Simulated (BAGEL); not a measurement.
# SiH4O3 (SMILES O[SiH](O)O): HF/STO-3G (density fitting with qzvpp-jkfit)

What is the vertical electron affinity of SiH4O3 at HF/STO-3G (density fitting with qzvpp-jkfit)? 

The calculation is run with BAGEL 1.2.2.

3 further runs of the same task are left out: 1 that didn't finish, 2 set aside as unsound or not needed.

## Step 1: Starting point

The species is SiH4O3 (8 atoms), meant as a singlet with charge 0. SMILES: `O[SiH](O)O`. The shape is that of a PBE0-D4/def2-TZVP optimisation. This is one conformer, not always the lowest.

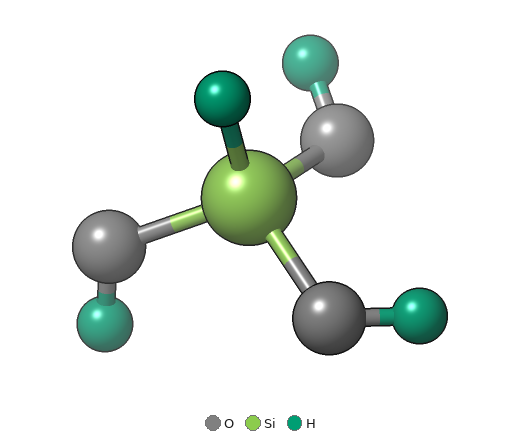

Viewed from a chosen angle; oxygen grey, silicon green, hydrogen teal.

## Step 2: The energy at HF/STO-3G (density fitting with qzvpp-jkfit)

Contents of input.json:

```json
{ "bagel": [

{
  "title": "molecule",
  "basis": "sto-3g",
  "df_basis": "qzvpp-jkfit",
  "angstrom": true,
  "geometry": [
    { "atom": "O", "xyz": [       0.057900,       1.618800,      -0.225000 ] },
    { "atom": "Si", "xyz": [      -0.171600,       0.082600,       0.269200 ] },
    { "atom": "O", "xyz": [       1.169300,      -0.861100,       0.196500 ] },
    { "atom": "O", "xyz": [      -1.250800,      -0.639700,      -0.721300 ] },
    { "atom": "H", "xyz": [       0.176800,       1.769800,      -1.164500 ] },
    { "atom": "H", "xyz": [      -0.642800,       0.209400,       1.662000 ] },
    { "atom": "H", "xyz": [       1.894900,      -0.655000,       0.786800 ] },
    { "atom": "H", "xyz": [      -1.141700,      -1.581700,      -0.859700 ] }
  ]
},

{
  "title": "hf",
  "charge": 0
},

{
  "title": "print",
  "file": "orbitals.molden",
  "orbitals": true
}

]}
```

Started as:

```console
$ BAGEL_NUM_THREADS=1 BAGEL input.json > input.out
```

Log:

```text
* using 1 threads per process

  ===============================================================
  ===============================================================

  *** Geometry ***

  { "atom" : "O", "xyz" : [      0.109415,      3.059089,     -0.425188 ] },
  { "atom" : "Si", "xyz" : [     -0.324277,      0.156091,      0.508714 ] },
  { "atom" : "O", "xyz" : [      2.209657,     -1.627243,      0.371331 ] },
  { "atom" : "O", "xyz" : [     -2.363669,     -1.208858,     -1.363059 ] },
  { "atom" : "H", "xyz" : [      0.334104,      3.344437,     -2.200586 ] },
  { "atom" : "H", "xyz" : [     -1.214716,      0.395709,      3.140725 ] },
  { "atom" : "H", "xyz" : [      3.580842,     -1.237771,      1.486837 ] },
  { "atom" : "H", "xyz" : [     -2.157500,     -2.988980,     -1.624598 ] },

  Number of auxiliary basis functions:      431

  Since a DF basis is specified, we compute 2- and 3-index integrals:
    o Being stored without compression. Storage requirement is 0.003 GB

  Number of basis functions:       28
  Number of electrons      :       42

    * METHOD: MOLECULE                             0.21

  *** RHF ***

  === Nuclear Repulsion ===
   189.2501223718

      * DIIS with orbital gradients will be used.

  === RHF iteration (sto-3g) ===
      0       -509.38173310          0.02071016           0.02
      1       -509.49094054          0.00372297           0.02
      2       -509.49451226          0.00073542           0.02
      3       -509.49474057          0.00007917           0.02
      4       -509.49474409          0.00002209           0.02
      5       -509.49474439          0.00000396           0.02
      6       -509.49474440          0.00000089           0.02
      7       -509.49474440          0.00000022           0.02
      8       -509.49474440          0.00000005           0.02
      9       -509.49474440          0.00000001           0.02
     10       -509.49474440          0.00000000           0.02
    * SCF iteration converged.

    * Permanent dipole moment:
           (   -0.406491,     0.290291,    -0.118050) a.u.

    * METHOD: HF                                   0.32

    * METHOD: PRINT                                0.00

  ===============================================================
```

It took 0.68 s on 1 thread of Arm Neoverse N1, shared host; peak memory 0.081 GiB.

## Step 3: The doublet anion, same level

Contents of hf.json:

```json
{ "bagel" : [

{
  "title" : "molecule",
  "basis" : "sto-3g",
  "df_basis" : "qzvpp-jkfit",
  "angstrom" : "true",
  "geometry" : [
    { "atom" : "O", "xyz" : [       0.057900,       1.618800,      -0.225000 ] },
    { "atom" : "Si", "xyz" : [      -0.171600,       0.082600,       0.269200 ] },
    { "atom" : "O", "xyz" : [       1.169300,      -0.861100,       0.196500 ] },
    { "atom" : "O", "xyz" : [      -1.250800,      -0.639700,      -0.721300 ] },
    { "atom" : "H", "xyz" : [       0.176800,       1.769800,      -1.164500 ] },
    { "atom" : "H", "xyz" : [      -0.642800,       0.209400,       1.662000 ] },
    { "atom" : "H", "xyz" : [       1.894900,      -0.655000,       0.786800 ] },
    { "atom" : "H", "xyz" : [      -1.141700,      -1.581700,      -0.859700 ] }
  ]
},

{ "title" : "uhf", "charge" : -1, "nopen" : 1 },

{ "title" : "print", "file" : "orbitals.molden", "orbitals" : "true" }

]}
```

Started as:

```console
$ BAGEL_NUM_THREADS=1 BAGEL hf.json > hf.out
```

Log:

```text
* using 1 threads per process

  ===============================================================
  ===============================================================

  *** Geometry ***

  { "atom" : "O", "xyz" : [      0.109415,      3.059089,     -0.425188 ] },
  { "atom" : "Si", "xyz" : [     -0.324277,      0.156091,      0.508714 ] },
  { "atom" : "O", "xyz" : [      2.209657,     -1.627243,      0.371331 ] },
  { "atom" : "O", "xyz" : [     -2.363669,     -1.208858,     -1.363059 ] },
  { "atom" : "H", "xyz" : [      0.334104,      3.344437,     -2.200586 ] },
  { "atom" : "H", "xyz" : [     -1.214716,      0.395709,      3.140725 ] },
  { "atom" : "H", "xyz" : [      3.580842,     -1.237771,      1.486837 ] },
  { "atom" : "H", "xyz" : [     -2.157500,     -2.988980,     -1.624598 ] },

  Number of auxiliary basis functions:      431

  Since a DF basis is specified, we compute 2- and 3-index integrals:
    o Being stored without compression. Storage requirement is 0.003 GB

  Number of basis functions:       28
  Number of electrons      :       42

    * METHOD: MOLECULE                             0.21

  *** Open-shell HF ***

  === Nuclear Repulsion ===
   189.2501223718

      * DIIS with orbital gradients will be used.

  === UHF iteration (sto-3g) ===
      0       -508.88900017          0.04698624           0.04
      1       -509.03790617          0.00712657           0.04
      2       -509.04336698          0.00158453           0.04
      3       -509.04395600          0.00046509           0.04
      4       -509.04413192          0.00016885           0.04
      5       -509.04417575          0.00007582           0.04
      6       -509.04418545          0.00004525           0.04
      7       -509.04419000          0.00003824           0.04
      8       -509.04419657          0.00002576           0.04
      9       -509.04420129          0.00001209           0.04
     10       -509.04420202          0.00000828           0.04
     11       -509.04420240          0.00000523           0.04
     12       -509.04420255          0.00000309           0.04
     13       -509.04420259          0.00000229           0.04
     14       -509.04420261          0.00000172           0.04
     15       -509.04420262          0.00000142           0.04
     16       -509.04420262          0.00000138           0.04
     17       -509.04420263          0.00000125           0.04
     18       -509.04420264          0.00000099           0.04
     19       -509.04420265          0.00000062           0.04
     20       -509.04420265          0.00000014           0.04
     21       -509.04420265          0.00000009           0.04
     22       -509.04420265          0.00000005           0.04
     23       -509.04420265          0.00000002           0.04
     24       -509.04420265          0.00000001           0.04
     25       -509.04420265          0.00000001           0.04
    * SCF iteration converged.

    * S^2 (UHF) is 0.7697

    * Permanent dipole moment:
           (   -0.397077,     0.265087,     0.139379) a.u.

    * METHOD: UHF                                  1.20

    * METHOD: PRINT                                0.00

  ===============================================================
```

Wall time 1.6 s (1 thread of Arm Neoverse N1, shared host); peak memory 0.081 GiB.

## Step 4: Results

Level: HF/STO-3G (density fitting with qzvpp-jkfit).

| quantity | value |
| --- | --- |
| singlet SiH4O3: total energy | -509.49474 Eh |
| singlet SiH4O3: dipole moment | 1.30 D |
| singlet SiH4O3: HOMO energy | -9.35 eV |
| singlet SiH4O3: LUMO energy | 12.80 eV |
| singlet SiH4O3: HOMO–LUMO gap | 22.15 eV |
| doublet anion: total energy | -509.04420 Eh |
| doublet anion: ⟨S²⟩ | 0.770 |
| vertical electron affinity (to the doublet anion) | -12.260 eV |

The anion lies 12.26 eV (283 kcal/mol) above the neutral: the electron isn't bound at this level, and such a value depends on the basis. Without diffuse functions anions come out too high. Hartree–Fock misses the correlation that binds many anions. In a minimal basis such a difference can be off by several eV, whatever the method.
